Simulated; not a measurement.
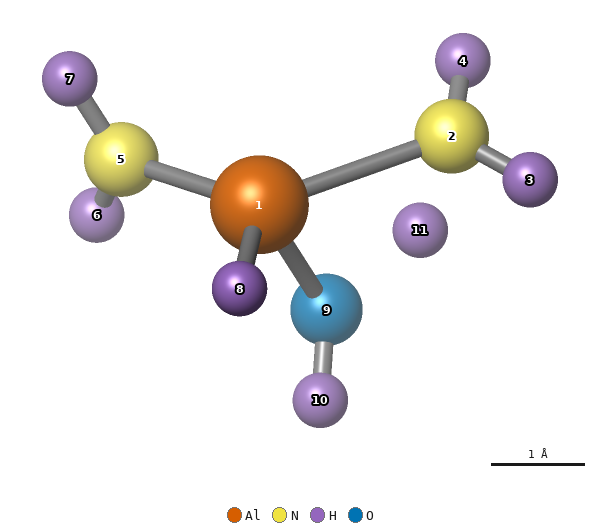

*The starting structure (ball-and-stick view, seen on its broad side; atoms are numbered from 1 in the order of the input). Sticks mark near contacts.*

**AlN₂H₇O: geometry relaxation**

System: AlN₂H₇O.
Method: RKS PBE-D4/def2-SVP.

The input holds or restrains some coordinates. It belongs to a series of runs on one base structure; here: pulled along the bonds that form and break, towards end B. Figures and captions count atoms from 1; the log counts them from 0 in places.

**Input**
```yaml
crystal:
  periodic: [false, false, false]
  atoms:
    - { symbol: Al, position_ang: [0.0, 0.0, 0.0] }
    - { symbol: "N", position_ang: [0.0, 0.0, 2.27] }
    - { symbol: H, position_ang: [-0.877, -0.2713, 2.8] }
    - { symbol: H, position_ang: [0.877, 0.2713, 2.8] }
    - { symbol: "N", position_ang: [1.6627, 0.0, -0.96] }
    - { symbol: H, position_ang: [2.1293, -0.9179, -1.2118] }
    - { symbol: H, position_ang: [2.1141, 0.9179, -1.2382] }
    - { symbol: H, position_ang: [-1.351, 0.0, -0.78] }
    - { symbol: O, position_ang: [0.4375, -1.9248, 0.6559] }
    - { symbol: H, position_ang: [-0.1954, -2.5811, 0.2213] }
    - { symbol: H, position_ang: [0.2812, -1.2373, 1.8121] }
basis:
  gaussian: { orbitals: def2-SVP }
hamiltonian:
  xc: pbe
  dispersion: d4
relax:
  f_tol: 0.15
  max_steps: 25
  restrain:
    - { distance: [0, 8], at: 1.78, k: 30.0 }
    - { distance: [10, 1], at: 1.06, k: 30.0 }
    - { distance: [0, 1], at: 3.12, k: 30.0 }
    - { distance: [10, 8], at: 2.21, k: 30.0 }
output:
  orbitals: {}
```

Hardware: 2 threads of Arm Neoverse V1, 24 GiB of memory available, shared host.

Launched with:
```bash
dft run input.yaml --threads 2 --pin off --max-ram 3072MiB --backend cpu --events-out ev --progress --plain --runs-dir out
```

**What the program printed**
```
The last accepted step is kept in [file] (removed where the run ends without a failure and the disk answers)
Engine: dft, aarch64-unknown-linux-gnu
Functional definition: PBE
  parameter kappa = 0.804
  parameter beta = 0.06672455060314922
  exchange = pbe_x(kappa = kappa, mu = beta*pi^2/3)
  correlation = pbe_c(beta = beta)
1086 factors; their error is unknown
mean field evaluation 1: about -11704.8712 eV, gradient 9.5e1 eV
mean field evaluation 2: about -11598.7249 eV, gradient 2.0e2 eV
mean field evaluation 4: about -11720.8487 eV, gradient 3.4e1 eV
mean field evaluation 8: about -11723.1320 eV, gradient 1.4e-1 eV
mean field evaluation 16: about -11723.0787 eV, gradient 1.6e-3 eV
mean field -11723.07871698 eV, -430.8151966608 hartree, gradient 5.2e-5 eV, S^2 0.000000; 0 other end points of the search recorded, 0 dependent functions left out
the calculation of the forces begins
reference -11723.07875967 eV, -430.8151982296 hartree; 21, 21 occupied and 74, 74 virtual orbitals, 1086 factors
relax step   1: F+E_penalty+E_count = -11723.24650132 eV  Δ(F+E_penalty+E_count) = +0.000e0 eV  max|allowed force component| = 2.973e0 eV/Å  E_restraint = 24.42564687 eV  max|allowed force component, restraints' pulls added| = 2.576e1 eV/Å  Δτ_max = 0.0000 Å  (29 SCF iters, accepted)
  distance Al 0 - O 8 = 2.0800 Å
  distance H 10 - N 1 = 1.3489 Å
  distance Al 0 - N 1 = 2.2700 Å
  distance H 10 - O 8 = 1.3542 Å
these checks for a lower state are left out or cut short: starts, cluster_reference, orbital_swaps, neighbouring_geometries, increment
1086 factors; their error is unknown
mean field -11723.46974858 eV, -430.8295668073 hartree, gradient 1.2e-5 eV, S^2 0.000000; 0 other end points of the search recorded, 0 dependent functions left out
[... from here on the field's lines of each further geometry are left out, up to the last ...]
relax step   2: F+E_penalty+E_count = -11723.63517717 eV  Δ(F+E_penalty+E_count) = -3.887e-1 eV  max|allowed force component| = 4.076e0 eV/Å  E_restraint = 9.79400426 eV  max|allowed force component, restraints' pulls added| = 1.659e1 eV/Å  Δτ_max = 0.1949 Å  (35 SCF iters, accepted)
relax step   3: F+E_penalty+E_count = -11723.94029829 eV  Δ(F+E_penalty+E_count) = -3.051e-1 eV  max|allowed force component| = 3.314e0 eV/Å  E_restraint = 2.05901882 eV  max|allowed force component, restraints' pulls added| = 6.616e0 eV/Å  Δτ_max = 0.1931 Å  (33 SCF iters, accepted)
relax step   4: F+E_penalty+E_count = -11724.16957478 eV  Δ(F+E_penalty+E_count) = -2.293e-1 eV  max|allowed force component| = 2.255e0 eV/Å  E_restraint = 0.08595170 eV  max|allowed force component, restraints' pulls added| = 1.164e0 eV/Å  Δτ_max = 0.1946 Å  (28 SCF iters, accepted)
relax step   5: F+E_penalty+E_count = -11724.35673870 eV  Δ(F+E_penalty+E_count) = -1.872e-1 eV  max|allowed force component| = 2.222e0 eV/Å  E_restraint = 0.05869963 eV  max|allowed force component, restraints' pulls added| = 8.648e-1 eV/Å  Δτ_max = 0.2000 Å  (28 SCF iters, accepted)
relax step   6: F+E_penalty+E_count = -11724.60137000 eV  Δ(F+E_penalty+E_count) = -2.446e-1 eV  max|allowed force component| = 1.283e0 eV/Å  E_restraint = 0.00911210 eV  max|allowed force component, restraints' pulls added| = 7.141e-1 eV/Å  Δτ_max = 0.1946 Å  (28 SCF iters, accepted)
relax step   7: F+E_penalty+E_count = -11724.72277017 eV  Δ(F+E_penalty+E_count) = -1.214e-1 eV  max|allowed force component| = 9.976e-1 eV/Å  E_restraint = 0.00964000 eV  max|allowed force component, restraints' pulls added| = 3.309e-1 eV/Å  Δτ_max = 0.2000 Å  (27 SCF iters, accepted)
relax step   8: F+E_penalty+E_count = -11724.73708955 eV  Δ(F+E_penalty+E_count) = -1.432e-2 eV  max|allowed force component| = 7.455e-1 eV/Å  E_restraint = 0.00727092 eV  max|allowed force component, restraints' pulls added| = 6.510e-1 eV/Å  Δτ_max = 0.1948 Å  (27 SCF iters, accepted)
relax step   9: F+E_penalty+E_count = -11724.76511088 eV  Δ(F+E_penalty+E_count) = -2.802e-2 eV  max|allowed force component| = 6.743e-1 eV/Å  E_restraint = 0.00980066 eV  max|allowed force component, restraints' pulls added| = 2.057e-1 eV/Å  Δτ_max = 0.1082 Å  (26 SCF iters, accepted)
the calculation of the forces begins
reference -11724.61691314 eV, -430.8717243270 hartree; 21, 21 occupied and 74, 74 virtual orbitals, 1086 factors
relax step  10: F+E_penalty+E_count = -11724.76907051 eV  Δ(F+E_penalty+E_count) = -3.960e-3 eV  max|allowed force component| = 6.635e-1 eV/Å  E_restraint = 0.00998180 eV  max|allowed force component, restraints' pulls added| = 1.485e-1 eV/Å  Δτ_max = 0.0652 Å  (28 SCF iters, accepted)
  distance Al 0 - O 8 = 1.7665 Å
  distance H 10 - N 1 = 1.0448 Å
  distance Al 0 - N 1 = 3.1042 Å
  distance H 10 - O 8 = 2.2114 Å
1086 factors; their error is unknown
mean field evaluation 96: about -11724.6169 eV, gradient 3.7e-2 eV
```

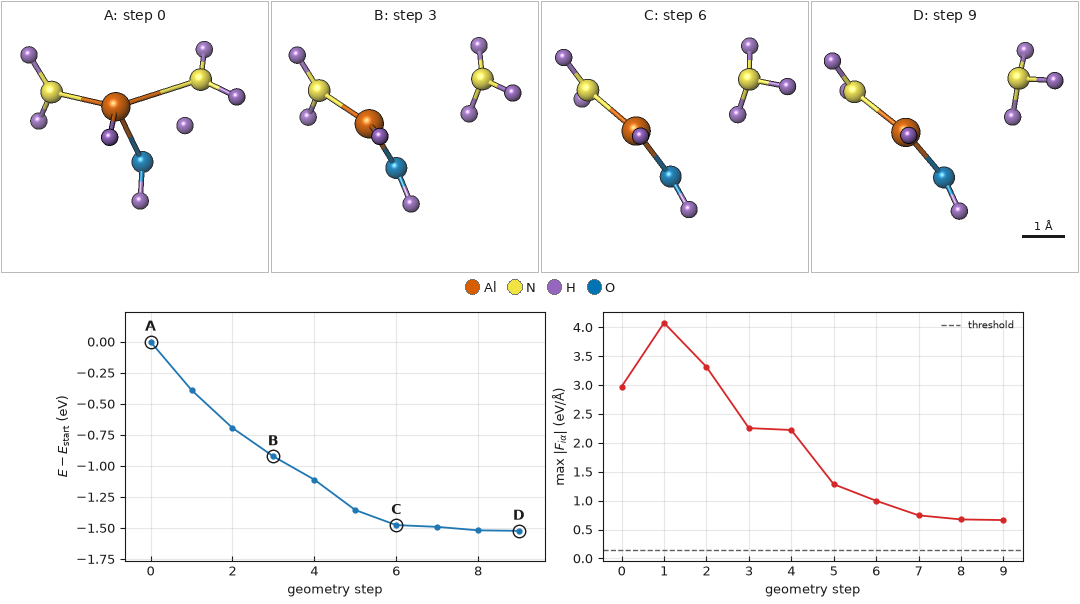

*Frames of the restrained relaxation (ball-and-stick view, seen on its broad side) above the curves, on which the letters mark them (the first geometry is step 0 here and step 1 in the log).*

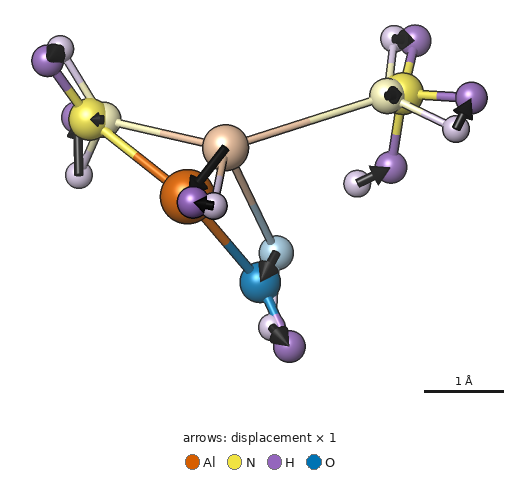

*Start (faint) and end (solid) with the displacements as black arrows, at true length (ball-and-stick view, seen on its broad side). The two geometries are laid on each other by the best rigid fit.*

The energy falls by 1.523 eV in 9 geometry steps. Largest force component: 3 eV/Å at the start, 0.66 eV/Å at the end. The atom that moves furthest after the best rigid fit is Al1 (0.81 Å). Largest moves by element: Al 0.81 Å, H 0.77 Å, O 0.47 Å, N 0.27 Å. Among the contacts that change: Al1–N2 2.270 → 3.104 Å, Al1–O9 2.080 → 1.766 Å, N2–H11 1.349 → 1.045 Å, Al1–N5 1.920 → 1.782 Å. New bonds form: N2–H11 (1.35 → 1.04 Å). Among the angles that change: N5–Al1–O9 88.6° → 115.5°, H3–N2–H4 120.0° → 107.0°, H8–Al1–O9 109.9° → 122.6°. (Atoms are counted from 1 in the order of the input.)

```
mean field -11724.61686798 eV, -430.8717226673 hartree, gradient 9.8e-6 eV, S^2 0.000000; 1 other end points of the search recorded, 0 dependent functions left out
the calculation of the forces begins
reference -11724.61691314 eV, -430.8717243270 hartree; 21, 21 occupied and 74, 74 virtual orbitals, 1086 factors
Total energy: -11724.76911567 eV, -430.8773176669 hartree
Atom 0 at     0.138731    -0.574363    -0.551805 Å, force     0.037456    -0.253176     0.663529 eV/Å
Atom 1 at     0.083929    -0.100299     2.515511 Å, force     0.015160    -0.490206    -0.596018 eV/Å
Atom 2 at    -0.744525    -0.005016     3.115982 Å, force     0.013092    -0.003099    -0.004562 eV/Å
Atom 3 at     0.903039     0.112460     3.097428 Å, force     0.007414     0.003974     0.003326 eV/Å
Atom 4 at     1.704665     0.056865    -1.121144 Å, force    -0.012830     0.003829     0.009230 eV/Å
Atom 5 at     2.613005    -0.373492    -0.935684 Å, force    -0.012600    -0.003919     0.009939 eV/Å
Atom 6 at     1.833835     0.986734    -1.524036 Å, force     0.003344     0.001794    -0.013777 eV/Å
Atom 7 at    -1.231894     0.096711    -1.009841 Å, force    -0.002249    -0.005485     0.008784 eV/Å
Atom 8 at     0.203087    -2.129095     0.284267 Å, force    -0.161518     0.189477    -0.232808 eV/Å
Atom 9 at    -0.581211    -2.706874     0.253966 Å, force     0.146212     0.123754     0.013376 eV/Å
Atom 10 at     0.155739    -1.106832     2.244658 Å, force    -0.033482     0.433057     0.138981 eV/Å
Dipole moment:     0.030061    -0.054693     0.348394 e Å
```

**Trajectory as extended XYZ (Å, eV, eV/Å), 10 frames, from step=1 to step=10**
```
11
Properties=species:S:1:pos:R:3:forces:R:3 step=1 energy=-11723.24650
Al    0.0000    0.0000    0.0000    2.9734  -2.9521   0.8746
N     0.0000    0.0000    2.2700    0.6246  -2.1236  -1.7217
H    -0.8770   -0.2713    2.8000    1.2672   0.9713  -0.0922
H     0.8770    0.2713    2.8000   -1.5455  -0.1061  -0.1230
N     1.6627    0.0000   -0.9600   -1.0467   1.3129   0.5560
H     2.1293   -0.9179   -1.2118   -0.4190   1.5744   0.5221
H     2.1141    0.9179   -1.2382   -0.1455  -1.7073  -0.0108
H    -1.3510    0.0000   -0.7800   -0.5921   0.4829   0.1353
O     0.4375   -1.9248    0.6559   -1.3829   0.5166  -0.9984
H    -0.1954   -2.5811    0.2213    0.7905   0.7718   1.0418
H     0.2812   -1.2373    1.8121   -0.5240   1.2592  -0.1838
11
Properties=species:S:1:pos:R:3:forces:R:3 step=2 energy=-11723.63518
Al    0.0312   -0.1019   -0.1632    2.1974  -3.2042   1.4182
N     0.0125   -0.0440    2.4039    0.6530  -3.1321  -4.0763
H    -0.8825   -0.2651    2.8315    0.0601   0.7762   1.1248
H     0.8783    0.2762    2.8308   -0.4075   0.2436   1.0233
N     1.6698    0.0083   -0.9690   -0.5614   1.0974   0.1188
H     2.1298   -0.9008   -1.2075   -0.1534   1.1434   0.3694
H     2.1170    0.9064   -1.2415    0.1282  -1.0686  -0.1760
H    -1.3672    0.0055   -0.7871   -0.8350   0.5921  -0.0883
O     0.4403   -1.9155    0.5008   -0.9131   1.2433  -0.4634
H    -0.2054   -2.5936    0.2158    0.0809   0.0843   0.1967
H     0.2545   -1.1187    1.9547   -0.2490   2.2246   0.5528
11
Properties=species:S:1:pos:R:3:forces:R:3 step=3 energy=-11723.94030
Al    0.0631   -0.2172   -0.3145    0.6000  -2.6422   1.5649
N     0.0198   -0.0849    2.5054    0.3484  -1.3575  -3.3141
H    -0.8965   -0.2503    2.8678   -0.5882   0.9001   1.5256
H     0.8809    0.2865    2.8630   -0.0824   0.6225   1.3175
N     1.6750    0.0212   -0.9770    0.2460   0.7710  -0.3222
H     2.1318   -0.8825   -1.2026    0.1234   0.8526   0.2102
H     2.1224    0.8981   -1.2474    0.3866  -0.4131  -0.3041
H    -1.3847    0.0191   -0.7908   -0.6649   0.5856  -0.0932
O     0.4426   -1.9090    0.3382   -0.5128   0.9056  -0.2814
H    -0.2181   -2.6033    0.2065   -0.2357  -0.1820   0.0451
H     0.2422   -1.0210    2.1208    0.3797  -0.0428  -0.3483
11
Properties=species:S:1:pos:R:3:forces:R:3 step=4 energy=-11724.16957
Al    0.0692   -0.3489   -0.4577   -0.0744  -0.9487   1.0717
N     0.0247   -0.1000    2.5817   -0.0604  -1.4437  -2.2550
H    -0.9305   -0.1926    2.9466    0.7001   0.8382   0.7989
H     0.8773    0.3341    2.9347   -0.7147   0.2807   0.8479
N     1.6935    0.0443   -1.0072   -0.2840   0.5873  -0.1398
H     2.1776   -0.8348   -1.1970    0.5453   0.2688   0.0002
H     2.1441    0.9103   -1.2726    0.3919  -0.0252  -0.2982
H    -1.4201    0.0597   -0.7989   -0.0751   0.2983  -0.0271
O     0.4299   -1.9423    0.2175   -0.5281  -0.2331  -0.0522
H    -0.2544   -2.6328    0.2102    0.0024   0.0128   0.0677
H     0.2670   -1.0403    2.2120    0.0971   0.3645  -0.0140
11
Properties=species:S:1:pos:R:3:forces:R:3 step=5 energy=-11724.35674
Al    0.0277   -0.4026   -0.5055    0.1006  -0.7289   0.9935
N     0.0725   -0.0849    2.5407   -0.0904  -1.3378  -2.2222
H    -0.8441   -0.1711    2.9810    0.4496   0.6589   0.7802
H     0.9217    0.3412    2.9001   -0.4345   0.2839   0.8251
N     1.6663    0.0618   -0.9716   -0.2557   0.2564  -0.1722
H     2.2521   -0.7780   -1.0203    0.3515   0.3869   0.0121
H     2.0996    0.9414   -1.2274    0.3178  -0.0234  -0.1786
H    -1.4436    0.0414   -0.8879   -0.0389   0.2326  -0.0302
O     0.3561   -1.9894    0.1988   -0.4299  -0.0962  -0.0952
H    -0.3353   -2.6712    0.1822   -0.0096  -0.0163   0.0586
H     0.3055   -1.0319    2.1792    0.0394   0.3840   0.0290
11
Properties=species:S:1:pos:R:3:forces:R:3 step=6 energy=-11724.60137
Al    0.0191   -0.4941   -0.5671    0.3520  -0.3122   0.8161
N     0.0847   -0.0657    2.5050    0.2648  -0.6656  -1.2833
H    -0.7709   -0.1488    3.0689    0.5074   0.2488   0.2853
H     0.9247    0.3405    2.9523   -0.7141  -0.2199   0.1899
N     1.6520    0.0762   -1.0174    0.1637  -0.4127   0.0006
H     2.3638   -0.6739   -0.8997   -0.2518   0.6902  -0.0842
H     2.0684    0.9819   -1.2429   -0.0564  -0.1883  -0.0163
H    -1.4287    0.0666   -0.9384    0.1074   0.0329  -0.0255
O     0.2816   -2.0781    0.1855   -0.2579   0.3047  -0.2272
H    -0.4364   -2.7315    0.1891   -0.0186  -0.0006   0.0385
H     0.3199   -1.0162    2.1340   -0.0966   0.5229   0.3061
11
Properties=species:S:1:pos:R:3:forces:R:3 step=7 energy=-11724.72277
Al    0.0793   -0.5142   -0.5623   -0.1389  -0.3987   0.7181
N     0.0484   -0.1056    2.5127    0.1296  -0.5273  -0.9976
H    -0.7421   -0.1822    3.1630    0.2183   0.1077   0.1141
H     0.8785    0.3047    2.9593   -0.2419  -0.1220   0.1540
N     1.6849    0.0809   -1.0354    0.2783  -0.0266  -0.0866
H     2.4868   -0.5516   -0.9083   -0.1119   0.2634  -0.0320
H     1.9844    0.9790   -1.4243   -0.0776  -0.1562   0.0597
H    -1.3301    0.0993   -1.0091    0.1241   0.0021   0.0322
O     0.2336   -2.0952    0.2185   -0.1684   0.2533  -0.1979
H    -0.5338   -2.6910    0.2759    0.0897   0.1246  -0.0156
H     0.2884   -1.0674    2.1794   -0.1013   0.4798   0.2514
11
Properties=species:S:1:pos:R:3:forces:R:3 step=8 energy=-11724.73709
Al    0.0954   -0.5704   -0.5856    0.0909  -0.1428   0.7455
N     0.0920   -0.0958    2.4812    0.4536  -0.5102  -0.1185
H    -0.7502   -0.0667    3.0822    0.2962  -0.0324  -0.1169
H     0.9133    0.1560    3.0804   -0.6510  -0.1649  -0.4182
N     1.6839    0.0886   -1.0513    0.5337  -0.0756  -0.1341
H     2.5610   -0.4359   -0.8783   -0.4587   0.3412  -0.0969
H     1.8926    0.9917   -1.4988   -0.1121  -0.3292   0.1678
H    -1.2849    0.1086   -1.0226    0.0615  -0.0808   0.0110
O     0.2165   -2.1299    0.2391   -0.2579   0.1972  -0.2140
H    -0.5746   -2.6925    0.3316    0.1753   0.1505  -0.0563
H     0.2335   -1.0969    2.1915   -0.1315   0.6471   0.2307
11
Properties=species:S:1:pos:R:3:forces:R:3 step=9 energy=-11724.76511
Al    0.1404   -0.5764   -0.5604   -0.0152  -0.2644   0.6743
N     0.0717   -0.1102    2.5075    0.0878  -0.4765  -0.5753
H    -0.7419   -0.0607    3.1338    0.0311   0.0163  -0.0165
H     0.8975    0.1573    3.0592   -0.0547  -0.0420  -0.0103
N     1.7111    0.0381   -1.1431   -0.0976  -0.0064   0.0906
H     2.6184   -0.3478   -0.8760    0.0283  -0.0219  -0.0327
H     1.8288    0.9721   -1.5394    0.0299   0.0172  -0.0222
H    -1.2227    0.1223   -1.0024    0.0115  -0.0280  -0.0183
O     0.1866   -2.1331    0.2739    0.1953   0.4441  -0.2408
H    -0.6018   -2.6923    0.2805   -0.1715  -0.0917  -0.0020
H     0.1903   -1.1125    2.2356   -0.0449   0.4534   0.1533
11
Properties=species:S:1:pos:R:3:forces:R:3 step=10 energy=-11724.76907
Al    0.1387   -0.5744   -0.5518    0.0375  -0.2532   0.6635
N     0.0839   -0.1003    2.5155    0.0152  -0.4902  -0.5960
H    -0.7445   -0.0050    3.1160    0.0131  -0.0031  -0.0046
H     0.9030    0.1125    3.0974    0.0074   0.0040   0.0033
N     1.7047    0.0569   -1.1211   -0.0128   0.0038   0.0092
H     2.6130   -0.3735   -0.9357   -0.0126  -0.0039   0.0099
H     1.8338    0.9867   -1.5240    0.0033   0.0018  -0.0138
H    -1.2319    0.0967   -1.0098   -0.0022  -0.0055   0.0088
O     0.2031   -2.1291    0.2843   -0.1615   0.1895  -0.2328
H    -0.5812   -2.7069    0.2540    0.1462   0.1238   0.0134
H     0.1557   -1.1068    2.2447   -0.0335   0.4331   0.1390
```

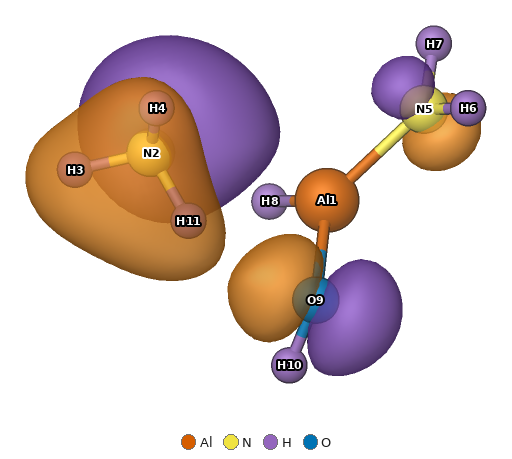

*The HOMO−1 at ±0.08 Å⁻³ᐟ² (orange and purple are the two phases), seen at a tilt.*

Its energy is −6.02 eV.

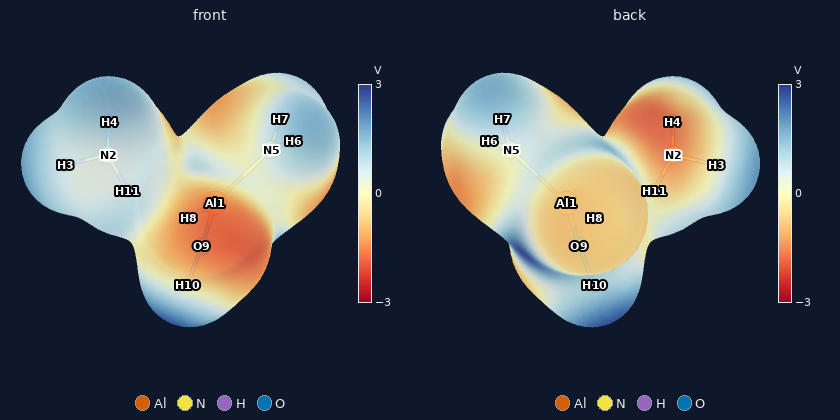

*The molecular electrostatic potential painted on the density surface at 0.004 e/bohr³, seen at a tilt and from behind; the colour scale runs from red (negative) to blue (positive).*

A positive charge is drawn to the negative regions and a negative charge to the positive ones.

**Key numbers**

```tsv
quantity	value
outcome	converged under the restraints of the input
total energy	−11724.7691 eV
mean-field energy	−11724.6169 eV
largest force (length of the vector) at the end, held atoms and coordinates included	0.772 eV/Å
wall time	17 s (CPU time 32 s)
peak memory	0.13 GiB
```
